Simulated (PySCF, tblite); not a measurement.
# CrClO₃−: changes of charge

What do calculations give for the changes of charge of CrClO₃− (`[O]=[Cr-](=[O])(=[O])[Cl]`)?

Computed with tblite 0.8.0 and PySCF 2.14.0 and routines of our own; the level stands in each step. Atoms count from 0.

## (1) The system as given

5 atoms, charge -1, multiplicity 1; geometry from: start built from the parent or by distance geometry.

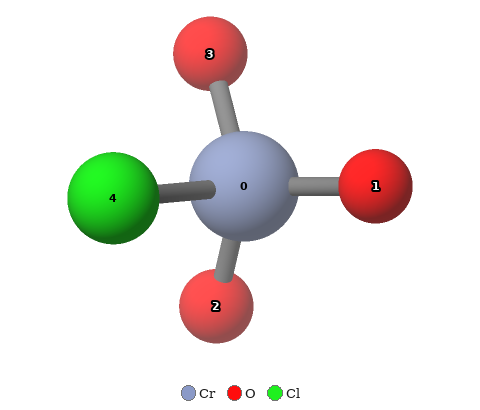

The starting geometry (chromium light blue, oxygen red, chlorine green); sticks join atoms by distance alone.

## (2) Relaxing the molecule with GFN2-xTB

What the job is given:

```
{"job": {"kind": "relax", "xc": "GFN2-xTB", "basis": "xTB"}, "charge": -1, "multiplicity": 1}
Cr     0.106700     0.149800     0.059900
O      0.018800     0.022900     1.604600
O      1.554000     0.032700    -0.532200
O     -0.751700     1.368300    -0.525900
Cl    -0.910600    -1.568000    -0.640800
```

Run with:

```console
$ OMP_NUM_THREADS=1 python redox_run.py task.json out
```

The driver reads the jobs from task.json and runs them one after another.

Standard output:

```text
step      E/eV     max force
  0    -519.87204    1.403
  1    -519.89334    0.328
  2    -519.89460    0.105
  3    -519.89506    0.080
  4    -519.89554    0.107
  5    -519.89582    0.076
  6    -519.89595    0.027
  7    -519.89599    0.019
  8    -519.89601    0.014
  9    -519.89603    0.014
 10    -519.89604    0.010
```

Step by step:

```tsv
step	energy from step 0 (eV)	largest force (eV/Å)
0	0.0000	1.4033
1	-0.0213	0.3280
2	-0.0226	0.1046
3	-0.0230	0.0799
4	-0.0235	0.1069
5	-0.0238	0.0763
6	-0.0239	0.0271
7	-0.0240	0.0191
8	-0.0240	0.0145
9	-0.0240	0.0138
10	-0.0240	0.0102
```

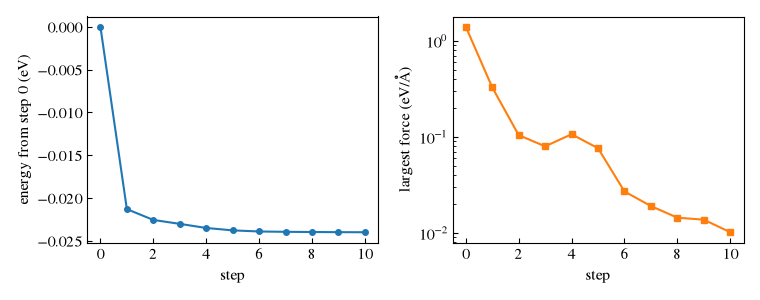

Energy and largest force along the relaxation.

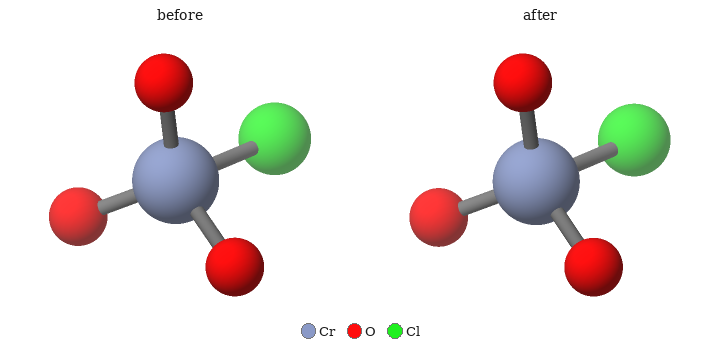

Before and after, at one scale.

Close pairs (by a distance rule), those that changed most:

```tsv
bond	before (Å)	after (Å)	change (Å)
Cr0–O3	1.601	1.570	-0.031
Cr0–O1	1.552	1.570	+0.018
Cr0–O2	1.568	1.570	+0.002
Cr0–Cl4	2.116	2.115	-0.001
```

The end geometry stands in the next job.

## (3) Harmonic vibrations with GFN2-xTB

What the job is given:

```
{"job": {"kind": "ir", "xc": "GFN2-xTB", "basis": "xTB"}, "charge": -1, "multiplicity": 1}
Cr     0.094328     0.157634     0.057279
O      0.024187     0.025990     1.620299
O      1.543072     0.033798    -0.535327
O     -0.737540     1.354090    -0.527453
Cl    -0.906804    -1.565798    -0.649149
```

Standard output:

```text
mode    cm-1     km/mol
  1     207.0      0.88
  2     207.6      0.88
  3     275.5     42.21
  4     325.4     23.33
  5     326.0     23.24
  6     382.5    117.44
  7     814.5     68.12
  8     937.9    102.55
  9     938.3    102.72
ZPE 26.406  H(298)-E 43.734  G(298)-E -49.785 kJ/mol  S 313.66 J/(mol K)
```

Which atoms move in the most intense modes:

```tsv
cm⁻¹	km/mol	atoms
207	0.9	O2 37 %, O3 30 %, Cl4 22 %
276	42.2	Cl4 38 %, O1 20 %, O3 19 %, O2 19 %
325	23.3	O1 48 %, O3 21 %, Cr0 19 %, O2 12 %
326	23.2	O2 42 %, O3 33 %, Cr0 19 %
382	117.4	Cr0 52 %, Cl4 36 %
814	68.1	O1 32 %, O3 32 %, O2 32 %
938	102.5	O2 37 %, O3 34 %, Cr0 30 %
938	102.7	O1 47 %, Cr0 30 %, O3 13 %, O2 10 %
```

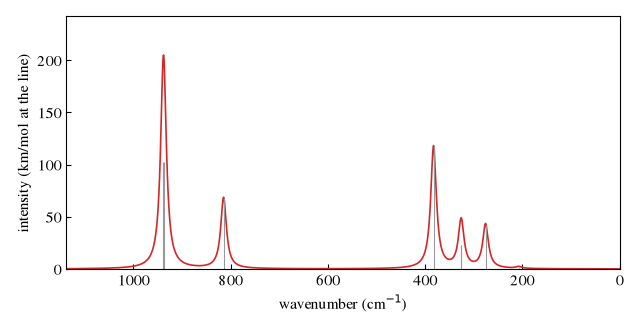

The infrared spectrum from these modes, unscaled. Lines are broadened to a width of 14 cm⁻¹ (Lorentzian).

## (4) Geometry optimisation at BP86-D3(BJ)/ma-def2-SVP

What the job is given:

```
{"job": {"xc": "BP86", "basis": "ma-def2-SVP", "d3": "d3bj", "grid": 1, "kind": "geom"}, "charge": -1, "multiplicity": 1}
Cr     0.094328     0.157634     0.057279
O      0.024187     0.025990     1.620299
O      1.543072     0.033798    -0.535327
O     -0.737540     1.354090    -0.527453
Cl    -0.906804    -1.565798    -0.649149
```

Standard output:

```text
step   0  E = -1730.36414955  max force = 0.041527
step   1  E = -1730.37517865  max force = 0.016546
step   2  E = -1730.37618108  max force = 0.002075
step   3  E = -1730.37621697  max force = 0.001164
step   4  E = -1730.37618729  max force = 0.002989
step   5  E = -1730.37623211  max force = 0.001521
step   6  E = -1730.37626352  max force = 0.000520
step   7  E = -1730.37627317  max force = 0.000428
optimisation converged
```

It took 46 s on 1 thread of Arm Neoverse V1, shared host.

Step by step:

```tsv
step	energy from step 0 (eV)	largest force component (eV/Å)
0	0.0000	2.1354
1	-0.3001	0.8508
2	-0.3274	0.1067
3	-0.3284	0.0599
4	-0.3276	0.1537
5	-0.3288	0.0782
6	-0.3296	0.0267
7	-0.3299	0.0220
```

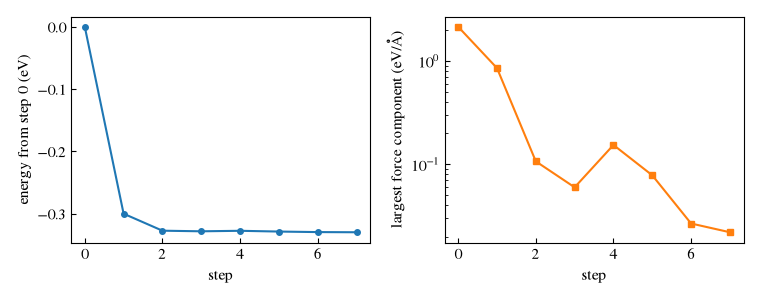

Energy and force, step by step.

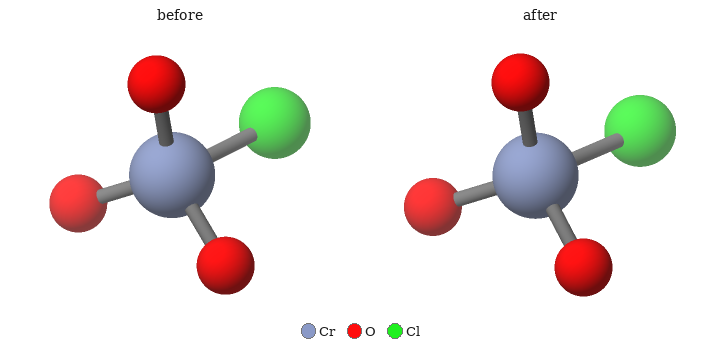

Before and after, at one scale.

Close pairs (by a distance rule), those that changed most:

```tsv
bond	before (Å)	after (Å)	change (Å)
Cr0–Cl4	2.115	2.250	+0.135
Cr0–O3	1.570	1.606	+0.036
Cr0–O1	1.570	1.606	+0.036
Cr0–O2	1.570	1.604	+0.034
```

The final coordinates are the input of the step that follows.

```tsv
at the end point	value
point group (found at 0.08 Å tolerance)	C3v
rotational constants (GHz, main isotopes)	4.517, 2.273, 2.272
```

## (5) Single point (CrClO₃−): B3LYP-D3(BJ)/ma-def2-SVP

Geometry: BP86-D3(BJ)/ma-def2-SVP.

What the job is given:

```
{"job": {"kind": "sp", "xc": "B3LYP", "basis": "ma-def2-SVP", "d3": "d3bj", "grid": 2}, "charge": -1, "multiplicity": 1}
Cr     0.066768     0.123734     0.056702
O     -0.016567    -0.020060     1.653852
O      1.592588     0.154588    -0.438099
O     -0.723437     1.429145    -0.443721
Cl    -0.905339    -1.684181    -0.864178
```

Standard output:

```text
coarse grid: 29312 points
cycle   1  E = -1729.8438517341  dE =  1.313e-01  |g| = 1.199e+00  |ddm| = 4.756e+00
cycle   2  E = -1722.6692923678  dE =  7.175e+00  |g| = 6.211e+00  |ddm| = 7.387e+00
cycle   3  E = -1729.7958724875  dE = -7.127e+00  |g| = 1.225e+00  |ddm| = 9.664e+00
cycle   4  E = -1730.1066125222  dE = -3.107e-01  |g| = 3.013e-01  |ddm| = 2.907e+00
cycle   5  E = -1730.1197903176  dE = -1.318e-02  |g| = 1.355e-01  |ddm| = 5.002e-01
cycle   6  E = -1730.1236604443  dE = -3.870e-03  |g| = 6.348e-02  |ddm| = 1.534e-01
cycle   7  E = -1730.1241957744  dE = -5.353e-04  |g| = 2.283e-02  |ddm| = 4.571e-02
cycle   8  E = -1730.1242758795  dE = -8.011e-05  |g| = 1.037e-02  |ddm| = 1.806e-02
cycle   9  E = -1730.1242945029  dE = -1.862e-05  |g| = 8.589e-04  |ddm| = 1.127e-02
cycle  10  E = -1730.1242946404  dE = -1.375e-07  |g| = 1.836e-04  |ddm| = 1.008e-03
final grid: 58624 points
cycle  11  E = -1730.1241459314  dE =  1.669e-07  |g| = 1.145e-03  |ddm| = 1.587e-03
cycle  12  E = -1730.1241373773  dE =  8.554e-06  |g| = 7.427e-03  |ddm| = 8.222e-03
cycle  13  E = -1730.1241460853  dE = -8.708e-06  |g| = 5.473e-04  |ddm| = 7.345e-03
cycle  14  E = -1730.1241461438  dE = -5.846e-08  |g| = 6.762e-05  |ddm| = 4.483e-04
cycle  15  E = -1730.1241461448  dE = -1.055e-09  |g| = 1.360e-05  |ddm| = 8.064e-05
converged SCF energy = -1730.1241461448
```

Run time: 3.8 s. Hardware: 1 thread of Arm Neoverse V1, shared host; peak memory 0.49 GiB.

## (6) Single point (CrClO₃ (-2) (doublet)): B3LYP-D3(BJ)/ma-def2-SVP

Geometry: BP86-D3(BJ)/ma-def2-SVP, that of another charge or spin state.

What the job is given:

```
{"job": {"kind": "sp", "xc": "B3LYP", "basis": "ma-def2-SVP", "d3": "d3bj", "grid": 2}, "charge": -2, "multiplicity": 2}
Cr     0.066768     0.123734     0.056702
O     -0.016567    -0.020060     1.653852
O      1.592588     0.154588    -0.438099
O     -0.723437     1.429145    -0.443721
Cl    -0.905339    -1.684181    -0.864178
```

Standard output:

```text
final grid: 58624 points
cycle   1  E = -1727.7694744094  dE =  2.115e+00  |g| = 1.879e+00  |ddm| = 2.161e+01
cycle   2  E = -1706.6853533858  dE =  2.108e+01  |g| = 5.072e+00  |ddm| = 4.037e+01
cycle   3  E = -1727.0716586171  dE = -2.039e+01  |g| = 2.924e+00  |ddm| = 3.541e+01
cycle   4  E = -1728.3707430813  dE = -1.299e+00  |g| = 2.044e+00  |ddm| = 4.285e+00
cycle   5  E = -1729.0750033173  dE = -7.043e-01  |g| = 1.604e+00  |ddm| = 2.023e+00
cycle   6  E = -1729.3029576850  dE = -2.280e-01  |g| = 1.452e+00  |ddm| = 9.554e-01
cycle   7  E = -1729.5336631848  dE = -2.307e-01  |g| = 1.168e+00  |ddm| = 5.131e-01
cycle   8  E = -1729.6405980811  dE = -1.069e-01  |g| = 9.839e-01  |ddm| = 3.112e-01
cycle   9  E = -1729.8537762097  dE = -2.132e-01  |g| = 6.662e-01  |ddm| = 1.138e+00
cycle  10  E = -1729.8169075196  dE =  3.687e-02  |g| = 6.888e-01  |ddm| = 1.400e+01
cycle  11  E = -1729.9831382066  dE = -1.662e-01  |g| = 3.110e-01  |ddm| = 8.473e-01
cycle  12  E = -1730.0242059365  dE = -4.107e-02  |g| = 1.012e-01  |ddm| = 7.141e-01
cycle  13  E = -1730.0271447079  dE = -2.939e-03  |g| = 4.085e-02  |ddm| = 1.341e-01
cycle  14  E = -1730.0275856174  dE = -4.409e-04  |g| = 2.393e-02  |ddm| = 3.101e-02
cycle  15  E = -1730.0278283197  dE = -2.427e-04  |g| = 2.828e-03  |ddm| = 5.175e-02
cycle  16  E = -1730.0278391362  dE = -1.082e-05  |g| = 1.991e-03  |ddm| = 1.478e-02
cycle  17  E = -1730.0278451716  dE = -6.035e-06  |g| = 2.008e-03  |ddm| = 1.296e-02
cycle  18  E = -1730.0278499790  dE = -4.807e-06  |g| = 8.810e-04  |ddm| = 6.818e-03
cycle  19  E = -1730.0278545009  dE = -4.522e-06  |g| = 3.233e-04  |ddm| = 1.082e-02
cycle  20  E = -1730.0278552102  dE = -7.092e-07  |g| = 1.784e-04  |ddm| = 4.727e-03
cycle  21  E = -1730.0278554054  dE = -1.952e-07  |g| = 1.084e-04  |ddm| = 3.688e-03
cycle  22  E = -1730.0278554273  dE = -2.193e-08  |g| = 9.511e-05  |ddm| = 1.796e-03
cycle  23  E = -1730.0278554309  dE = -3.562e-09  |g| = 6.403e-05  |ddm| = 2.962e-04
converged SCF energy = -1730.0278554309
```

It took 79 s on 1 thread of Arm Neoverse V1, shared host; peak memory 0.51 GiB.

## (7) Single point (CrClO₃ (-2) (doublet)): B3LYP-D3(BJ)/ma-def2-SVP in dichloromethane

Geometry: BP86-D3(BJ)/ma-def2-SVP, that of another charge or spin state.

What the job is given:

```
{"job": {"kind": "sp", "xc": "B3LYP", "basis": "ma-def2-SVP", "d3": "d3bj", "grid": 2, "solvent": "dichloromethane"}, "charge": -2, "multiplicity": 2}
Cr     0.066768     0.123734     0.056702
O     -0.016567    -0.020060     1.653852
O      1.592588     0.154588    -0.438099
O     -0.723437     1.429145    -0.443721
Cl    -0.905339    -1.684181    -0.864178
```

Standard output:

```text
final grid: 58624 points
cycle   1  E = -1728.5520251906  dE =  1.646e+00  |g| = 1.722e+00  |ddm| = 4.565e+00
cycle   2  E = -1710.8521316583  dE =  1.770e+01  |g| = 4.791e+00  |ddm| = 3.458e+01
cycle   3  E = -1727.4174801887  dE = -1.657e+01  |g| = 2.885e+00  |ddm| = 3.173e+01
cycle   4  E = -1729.6443642663  dE = -2.227e+00  |g| = 1.303e+00  |ddm| = 2.630e+00
cycle   5  E = -1729.8439821209  dE = -1.996e-01  |g| = 1.205e+00  |ddm| = 1.247e+00
cycle   6  E = -1729.8421240833  dE =  1.858e-03  |g| = 1.192e+00  |ddm| = 3.209e-01
cycle   7  E = -1729.8350221433  dE =  7.102e-03  |g| = 1.204e+00  |ddm| = 2.322e-02
cycle   8  E = -1729.9314691082  dE = -9.645e-02  |g| = 1.061e+00  |ddm| = 2.662e-01
cycle   9  E = -1730.2085541214  dE = -2.771e-01  |g| = 5.386e-01  |ddm| = 8.587e-01
cycle  10  E = -1730.2879142864  dE = -7.936e-02  |g| = 2.236e-01  |ddm| = 9.539e-01
cycle  11  E = -1730.3079328872  dE = -2.002e-02  |g| = 1.899e-02  |ddm| = 3.467e-01
cycle  12  E = -1730.3081538606  dE = -2.210e-04  |g| = 3.614e-03  |ddm| = 2.804e-02
cycle  13  E = -1730.3082070913  dE = -5.323e-05  |g| = 2.150e-03  |ddm| = 2.221e-02
cycle  14  E = -1730.3082305097  dE = -2.342e-05  |g| = 1.419e-03  |ddm| = 1.509e-02
cycle  15  E = -1730.3082503824  dE = -1.987e-05  |g| = 1.107e-03  |ddm| = 1.842e-02
cycle  16  E = -1730.3082662641  dE = -1.588e-05  |g| = 9.776e-04  |ddm| = 2.009e-02
cycle  17  E = -1730.3082748227  dE = -8.559e-06  |g| = 7.513e-04  |ddm| = 1.487e-02
cycle  18  E = -1730.3082799028  dE = -5.080e-06  |g| = 5.686e-04  |ddm| = 1.229e-02
cycle  19  E = -1730.3082836593  dE = -3.757e-06  |g| = 3.041e-04  |ddm| = 1.460e-02
cycle  20  E = -1730.3082845877  dE = -9.284e-07  |g| = 2.588e-04  |ddm| = 6.604e-03
cycle  21  E = -1730.3082849082  dE = -3.204e-07  |g| = 1.977e-04  |ddm| = 4.601e-03
cycle  22  E = -1730.3082849845  dE = -7.629e-08  |g| = 9.932e-05  |ddm| = 1.453e-03
cycle  23  E = -1730.3082850218  dE = -3.730e-08  |g| = 6.880e-05  |ddm| = 5.556e-04
cycle  24  E = -1730.3082850533  dE = -3.158e-08  |g| = 6.018e-05  |ddm| = 5.380e-04
cycle  25  E = -1730.3082850926  dE = -3.927e-08  |g| = 6.529e-05  |ddm| = 7.232e-04
cycle  26  E = -1730.3082851161  dE = -2.345e-08  |g| = 5.708e-05  |ddm| = 5.523e-04
cycle  27  E = -1730.3082851376  dE = -2.155e-08  |g| = 5.833e-05  |ddm| = 3.933e-04
cycle  28  E = -1730.3082851854  dE = -4.783e-08  |g| = 5.686e-05  |ddm| = 9.108e-04
cycle  29  E = -1730.3082852484  dE = -6.292e-08  |g| = 5.558e-05  |ddm| = 1.179e-03
cycle  30  E = -1730.3082853972  dE = -1.488e-07  |g| = 5.320e-05  |ddm| = 2.968e-03
cycle  31  E = -1730.3082856526  dE = -2.553e-07  |g| = 4.807e-05  |ddm| = 5.492e-03
cycle  32  E = -1730.3082859135  dE = -2.609e-07  |g| = 4.662e-05  |ddm| = 6.409e-03
cycle  33  E = -1730.3082861318  dE = -2.183e-07  |g| = 4.542e-05  |ddm| = 6.488e-03
cycle  34  E = -1730.3082863730  dE = -2.412e-07  |g| = 3.148e-05  |ddm| = 9.197e-03
cycle  35  E = -1730.3082864894  dE = -1.164e-07  |g| = 2.449e-05  |ddm| = 6.291e-03
cycle  36  E = -1730.3082865793  dE = -8.990e-08  |g| = 3.586e-05  |ddm| = 1.113e-02
cycle  37  E = -1730.3082865779  dE =  1.398e-09  |g| = 2.060e-05  |ddm| = 1.306e-03
converged SCF energy = -1730.3082865779
```

Run time: 18 s. Hardware: 1 thread of Arm Neoverse V1, shared host; peak memory 0.51 GiB.

[end of part 1 of 3]
